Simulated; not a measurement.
# Calculations on BH$_{5}$O

**1. Relaxation**

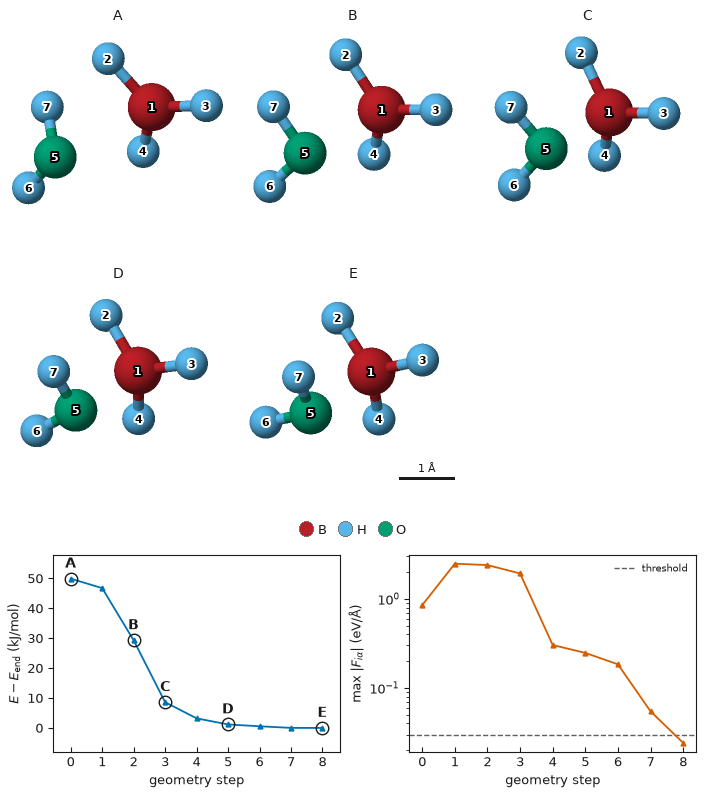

Frames of a relaxation of BH$_{5}$O, marked on the history of the run. The picture is a ball-and-stick view, seen at a tilt.

The run was meant to prepare an end point of a later path (reaction) calculation, from a guessed geometry; whether the relaxed structure still is that end point isn't judged here.

The calculation used RKS B3LYP/6-31G* in the program. (no spin polarisation; force threshold 0.03 eV/Å; at most 50 steps)

Describe the path.

Answer. The atom that moves furthest after the best rigid fit is H7 (0.69 Å). Largest moves by element: H 0.69 Å, O 0.58 Å, B 0.33 Å. Near-neighbour distances that change, for instance: B1–O5 2.597 → 1.735 Å, O5–H7 0.989 → 0.972 Å, B1–H2 1.194 → 1.210 Å, B1–H3 1.192 → 1.204 Å. Among the angles between lasting bonds that change: H3–B1–H4 121.0° → 116.5°, H2–B1–H3 119.4° → 115.9°, H6–O5–H7 103.6° → 106.2°. The energy falls by 49.9 kJ/mol in 8 geometry steps. The largest force component goes from 0.85 to 0.024 eV/Å. From step 0 to 2: O5 moves most (0.37 Å), energy −20.6 kJ/mol. From step 2 to 3: H6 moves most (0.20 Å), energy −20.7 kJ/mol. From step 3 to 5: H7 moves most (0.36 Å), energy −7.44 kJ/mol. From step 5 to 8: H atoms move most (0.20 Å), energy −1.17 kJ/mol.

```csv
step,"E − E(0), kJ/mol","largest force component, eV/Å"
0,0.00,0.8508
1,-3.16,2.4858
2,-20.61,2.4001
3,-41.32,1.9308
4,-46.72,0.3036
5,-48.76,0.2477
6,-49.38,0.1841
7,-49.91,0.0546
8,-49.93,0.0242
```

**2. Relaxation**

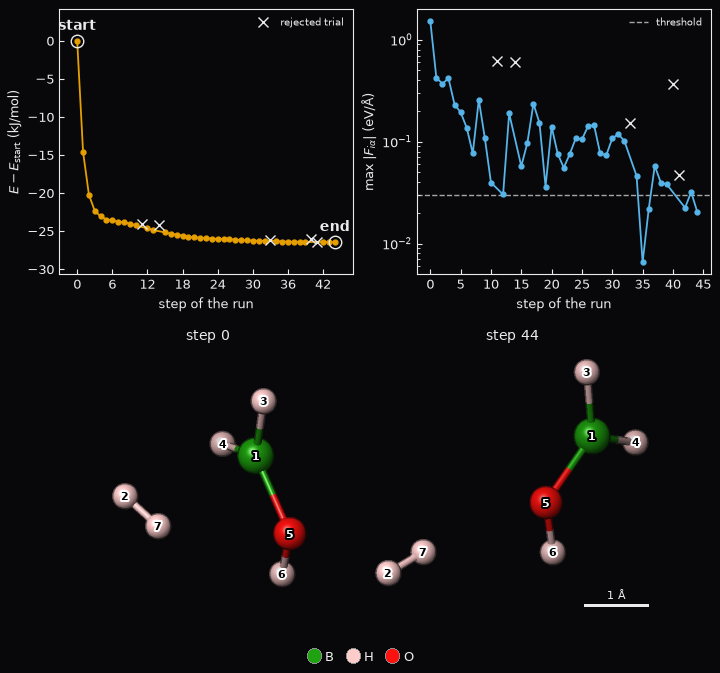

First and last geometry of a relaxation of BH5O, with the history of the run. A ball-and-stick model, seen at a tilt.

The run was meant to prepare an end point of a later path (reaction) calculation, from a guessed geometry; whether the relaxed structure still is that end point isn't judged here.

Computed with RKS B3LYP/6-31G*.

Input
```yaml
crystal:
  periodic: [false, false, false]
  atoms:
    - { symbol: B, position_ang: [0.051811, -0.444505, -0.363777] }
    - { symbol: H, position_ang: [-0.043052, 0.117901, 1.968079] }
    - { symbol: H, position_ang: [1.054393, 0.193603, -0.463461] }
    - { symbol: H, position_ang: [-1.031495, 0.021164, -0.581578] }
    - { symbol: O, position_ang: [0.195137, -1.777632, -0.034734] }
    - { symbol: H, position_ang: [-0.658832, -2.234, 0.002224] }
    - { symbol: H, position_ang: [0.066438, -0.564031, 1.822447] }
basis:
  gaussian: { orbitals: "6-31G*" }
hamiltonian:
  xc: b3lyp
relax:
  f_tol: 0.03
  max_steps: 50
```

Command:
```bash
dft run input.yaml --threads 1 --pin off --max-ram 2048MiB --backend cpu --events-out ev --progress --plain --runs-dir out
```

Q: What do the curves and the structures tell?

A: It converged. The largest move after the best rigid fit is that of H4, 1.75 Å. By element the largest moves are H 1.75 Å, O 0.93 Å, B 0.71 Å. Among the contacts that change: H2–H7 0.706 → 0.744 Å, B1–O5 1.381 → 1.355 Å. The energy falls by 26.4 kJ/mol in 39 accepted moves (44 points after the start). Largest force component: 1.5 eV/Å at the start, 0.021 eV/Å at the end. The line search rejected the trial steps at points 11, 14, 33, 40, 41 of the run, counted from 0. The forces were under the threshold at step 35 (counted from 0), but the run went on from there. Cost: 41 s on 1 thread of Arm Neoverse V1, with other jobs on the host, peak memory 0.1 GiB.

```tsv
step	E − E(0), kJ/mol	largest force component, eV/Å	note
0	0.00	1.5341	
1	-14.55	0.4222	
2	-20.21	0.3713	
3	-22.31	0.4174	
4	-23.04	0.2316	
5	-23.46	0.1946	
6	-23.56	0.1370	
7	-23.75	0.0769	
8	-23.80	0.2572	
9	-23.99	0.1076	
10	-24.22	0.0397	
12	-24.64	0.0303	
14	-24.13	0.6109	rejected
15	-25.15	0.0575	
17	-25.43	0.2359	
19	-25.74	0.0363	
21	-25.85	0.0762	
23	-25.97	0.0759	
24	-26.01	0.1086	
26	-26.05	0.1421	
28	-26.15	0.0767	
30	-26.23	0.1080	
31	-26.26	0.1187	
33	-26.21	0.1536	rejected
35	-26.35	0.0066	
37	-26.38	0.0580	
39	-26.41	0.0380	
40	-26.04	0.3647	rejected
42	-26.41	0.0224	
44	-26.43	0.0205
```

**3. Path**

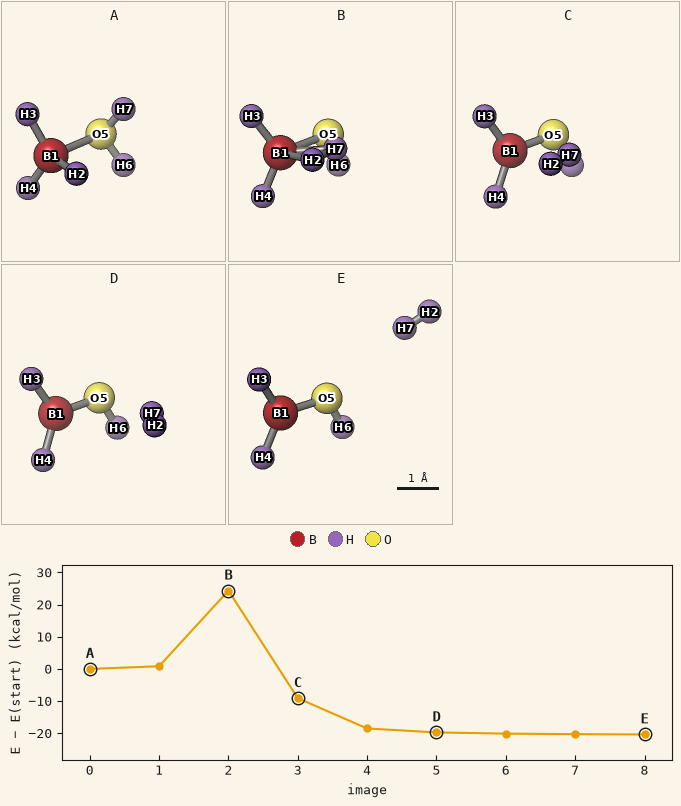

NEB run on BH5O. Images are numbered from 0 (start) to 8 (end). Frames A to E are images 0, 2, 3, 5, 8. The picture is a ball-and-stick view, seen at a tilt.

Computed with RKS B3LYP/6-31G* in the program. Run with 7 movable images; climbing image; force threshold 0.05 eV/Å; iteration limit 60; starting path through a guess of the saddle point.

> Describe the mechanism and the energy profile.

Breaking: B1–H2 (1.21 → 1.34 at the top → 4.56 Å), O5–H7 (0.97 → 1.28 at the top → 2.61 Å). Forming: H2–H7 (2.50 → 1.02 at the top → 0.74 Å). Forward barrier 24.3 kcal/mol, backward barrier 44.7 kcal/mol, with image 2 at the top; the reaction energy is −20.4 kcal/mol. The band converged in 23 iterations, with a climbing image at the top. At the top, the vibrational analysis gives one imaginary mode (1425i cm⁻¹), as a transition state must have.

Cost: 2.2 min on 1 thread of Arm Neoverse V1, on a shared host, peak memory 0.088 GiB.
